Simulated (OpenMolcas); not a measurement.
**SiH3S (SMILES [SiH3][S]): levels of theory compared**

Aim: a comparison of 6 runs (U-r2SCAN/STO-3G, UB3LYP/STO-3G, UM06-2X/STO-3G, UPBE/STO-3G, UPBE0/STO-3G, USVWN5/STO-3G) of SiH3S. 

Program for the calculation: OpenMolcas 26.06.

3 further runs of the same task are left out: 3 set aside as unsound or not needed.

## 1. The system as given

SiH3S has 5 atoms, charge 0, and is taken as a doublet. As SMILES, `[SiH3][S]`. The Si1–H3 distance was set to 2.185 Å, away from the relaxed value. At this shape a bond of the SMILES string is far longer than usual.

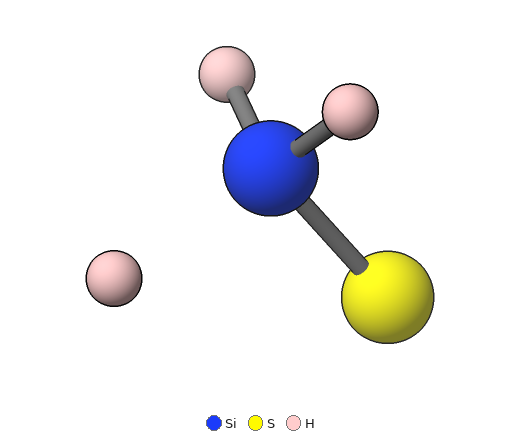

Viewed from a chosen angle; silicon blue, sulfur yellow, hydrogen pink.

## 2. The energy at U-r2SCAN/STO-3G (run 1)

calc.inp

```
>>> EXPORT MOLCAS_PRINT=2
&GATEWAY
BASLIB=$CurrDir
COORD
5
angstrom
Si       0.190629       0.376054      -0.553584
S        2.254859       0.006714      -0.250084
H       -0.884570      -0.664450       1.038200
H       -0.138851      -0.151306      -1.870734
H        0.011529       1.820334      -0.486174
BASIS=STO-3G
GROUP=NoSym
&SEWARD
GRIDINPUT
Grid=UltraFine
End of Grid
&SCF
UHF
SPIN=2
KSDFT=2
1.0 MGGA_X_R2SCAN
1.0 MGGA_C_R2SCAN
THRESHOLDS=1e-10 1e-07 1e-07 1e-05
PRORBITALS=1 1
```

The basis set STO-3G is read from a file made from the Basis Set Exchange's data (not shown).

Command:

```
$ export MOLCAS_MEM=1860
$ pymolcas calc.inp > calc.log
```

The log of the run:

```text
--- Start Module: gateway ---
[...]
--- Stop Module: gateway /rc=_RC_ALL_IS_WELL_ ---
--- Start Module: seward ---
[...]
      Basis functions           21
--- Stop Module: seward /rc=_RC_ALL_IS_WELL_ ---
--- Start Module: scf ---
[...]
       Convergence after  23 Iterations
[...]
::    Total KS-DFT energy                            -681.5331072738
[...]
      Total spin, S                                     0.5031409778
[...]
      Total electronic charge=   33.000000
      Total            charge=   -0.000000
[...]
      Dipole Moment (debye):
      Origin of the operator (angstrom)=    1.2133    0.1866   -0.3940
                   X=  1.2968E-02               Y=  5.7855E-01               Z= -8.2055E-01           Total=  1.0041E+00
      Quadrupole Moment (debye*angstrom):
[...]
--- Stop Module: scf /rc=_RC_ALL_IS_WELL_ ---
[...]
```

It took 12 s on 1 thread of Intel Xeon Platinum 8488C (Sapphire Rapids), shared host; peak memory 0.37 GiB.

## 3. A single-point energy at UB3LYP/STO-3G (run 2)

calc.input

```
>>> EXPORT MOLCAS_PRINT=2

&GATEWAY
  BASLIB = $CurrDir
  COORD
  5
  angstrom
  Si       0.190629       0.376054      -0.553584
  S        2.254859       0.006714      -0.250084
  H       -0.884570      -0.664450       1.038200
  H       -0.138851      -0.151306      -1.870734
  H        0.011529       1.820334      -0.486174
  BASIS = STO-3G
  GROUP = NoSym

&SEWARD
  GRIDINPUT
  Grid=UltraFine
  End of Grid

&SCF
  UHF
  SPIN = 2
  KSDFT = B3LYP
  THRESHOLDS = 1e-10 1e-07 1e-07 1e-05
  PRORBITALS = 1 1
```

The basis set STO-3G is read from a file made from the Basis Set Exchange's data (not shown).

Command:

```
$ export MOLCAS_MEM=1860
$ pymolcas calc.input > calc.log
```

The log of the run:

```text
--- Start Module: gateway ---
[...]
--- Stop Module: gateway /rc=_RC_ALL_IS_WELL_ ---
--- Start Module: seward ---
[...]
      Basis functions           21
--- Stop Module: seward /rc=_RC_ALL_IS_WELL_ ---
--- Start Module: scf ---
[...]
       Convergence after  18 Iterations
[...]
::    Total KS-DFT energy                            -681.5778689995
[...]
      Total spin, S                                     0.5020715606
[...]
      Total electronic charge=   33.000000
      Total            charge=   -0.000000
[...]
      Dipole Moment (debye):
      Origin of the operator (angstrom)=    1.2133    0.1866   -0.3940
                   X= -5.2311E-02               Y=  5.4892E-01               Z= -7.7132E-01           Total=  9.4815E-01
      Quadrupole Moment (debye*angstrom):
[...]
--- Stop Module: scf /rc=_RC_ALL_IS_WELL_ ---
[...]
```

Wall time 8.1 s (1 thread of Intel Xeon Platinum 8488C (Sapphire Rapids), shared host); peak memory 0.37 GiB.

## 4. The energy at UM06-2X/STO-3G (run 3)

calc.input

```
* H3SSi Kohn-Sham DFT
>>> EXPORT MOLCAS_PRINT=2
&GATEWAY
BasLib = $CurrDir
Coord
5
angstrom
Si       0.190629       0.376054      -0.553584
S        2.254859       0.006714      -0.250084
H       -0.884570      -0.664450       1.038200
H       -0.138851      -0.151306      -1.870734
H        0.011529       1.820334      -0.486174
Basis = STO-3G
Group = NoSym
&SEWARD
GridInput
Grid=UltraFine
End of Grid
&SCF
UHF
Spin = 2
KSDFT = M062X
Thresholds = 1e-10 1e-07 1e-07 1e-05
PrOrbitals = 1 1
```

The basis set STO-3G is read from a file made from the Basis Set Exchange's data (not shown).

Command:

```
$ export MOLCAS_MEM=1860
$ pymolcas calc.input > calc.log
```

The log of the run:

```text
--- Start Module: gateway ---
[...]
--- Stop Module: gateway /rc=_RC_ALL_IS_WELL_ ---
--- Start Module: seward ---
[...]
      Basis functions           21
--- Stop Module: seward /rc=_RC_ALL_IS_WELL_ ---
--- Start Module: scf ---
[...]
       Convergence after  28 Iterations
[...]
::    Total KS-DFT energy                            -681.5780148837
[...]
      Total spin, S                                     0.5028617943
[...]
      Total electronic charge=   33.000000
      Total            charge=   -0.000000
[...]
      Dipole Moment (debye):
      Origin of the operator (angstrom)=    1.2133    0.1866   -0.3940
                   X= -2.4828E-01               Y=  5.0902E-01               Z= -6.9349E-01           Total=  8.9536E-01
      Quadrupole Moment (debye*angstrom):
[...]
--- Stop Module: scf /rc=_RC_ALL_IS_WELL_ ---
[...]
```

It took 14 s on 1 thread of Intel Xeon Platinum 8488C (Sapphire Rapids), shared host; peak memory 0.37 GiB.

Runs 4 to 5 aren't shown in full; the table further down has their settings and results.

## 5. A single-point energy at USVWN5/STO-3G (run 6)

calc.input

```
&GATEWAY
  BasLib = $CurrDir
  Coord
  5
  angstrom
  Si       0.190629       0.376054      -0.553584
  S        2.254859       0.006714      -0.250084
  H       -0.884570      -0.664450       1.038200
  H       -0.138851      -0.151306      -1.870734
  H        0.011529       1.820334      -0.486174
  Basis = STO-3G
  Group = NoSym

&SEWARD
  GridInput
  Grid=UltraFine
  End of Grid

&SCF
  UHF
  Spin = 2
  KSDFT = SVWN5
  Thresholds = 1e-10 1e-07 1e-07 1e-05
  PrOrbitals = 1 1
```

The basis set STO-3G is read from a file made from the Basis Set Exchange's data (not shown).

Command:

```
$ export MOLCAS_MEM=1860
$ pymolcas calc.input > calc.log
```

The log of the run:

```text
--- Start Module: gateway ---
[...]
--- Stop Module: gateway /rc=_RC_ALL_IS_WELL_ ---
--- Start Module: seward ---
[...]
      Basis functions           21
--- Stop Module: seward /rc=_RC_ALL_IS_WELL_ ---
--- Start Module: scf ---
[...]
       Convergence after  21 Iterations
[...]
::    Total KS-DFT energy                            -678.9389195763
[...]
      Total spin, S                                     0.5053510528
[...]
      Total electronic charge=   33.000000
      Total            charge=   -0.000000
[...]
      Dipole Moment (debye):
      Origin of the operator (angstrom)=    1.2133    0.1866   -0.3940
                   X=  9.7692E-01               Y=  9.2944E-01               Z= -1.4209E+00           Total=  1.9589E+00
      Quadrupole Moment (debye*angstrom):
[...]
--- Stop Module: scf /rc=_RC_ALL_IS_WELL_ ---
[...]
```

Wall time 5.4 s (1 thread of Intel Xeon Platinum 8488C (Sapphire Rapids), shared host); peak memory 0.37 GiB.

## 6. All runs side by side

| run | level | energy (Eh) | dipole moment (D) | HOMO energy (eV) | LUMO energy (eV) | wall time |
| --- | --- | --- | --- | --- | --- | --- |
| 1 | U-r2SCAN/STO-3G | -681.533107 | 1.00 | -2.11 | -1.22 | 12 s |
| 2 | UB3LYP/STO-3G | -681.577869 | 0.95 | -2.92 | -0.58 | 8.1 s |
| 3 | UM06-2X/STO-3G | -681.578015 | 0.90 | -4.26 | 1.17 | 14 s |
| 4 | UPBE/STO-3G | -681.221335 | 0.97 | -1.86 | -1.69 | 8.1 s |
| 5 | UPBE0/STO-3G | -681.317336 | 0.94 | -3.11 | -0.15 | 9 s |
| 6 | USVWN5/STO-3G | -678.938920 | 1.96 | -1.61 | -1.23 | 5.4 s |

## 7. Results

| quantity | value |
| --- | --- |
| run 6: total energy | -678.93892 Eh |
| run 6: dipole moment | 1.96 D |
| run 6: HOMO energy (highest over α and β) | -1.61 eV |
| run 6: LUMO energy (lowest over α and β) | -1.23 eV |
| run 6: ⟨S²⟩ | 0.761 |

In words: The dipole moment (its size) runs from 0.90 D (UM06-2X/STO-3G) to 1.96 D (USVWN5/STO-3G). Totals of different functionals can't be ranked against each other. In runs 1, 2, 3, 4, 5, 6 the basis is minimal, so the values are rough. All runs together took 56 s, the longest 14 s.
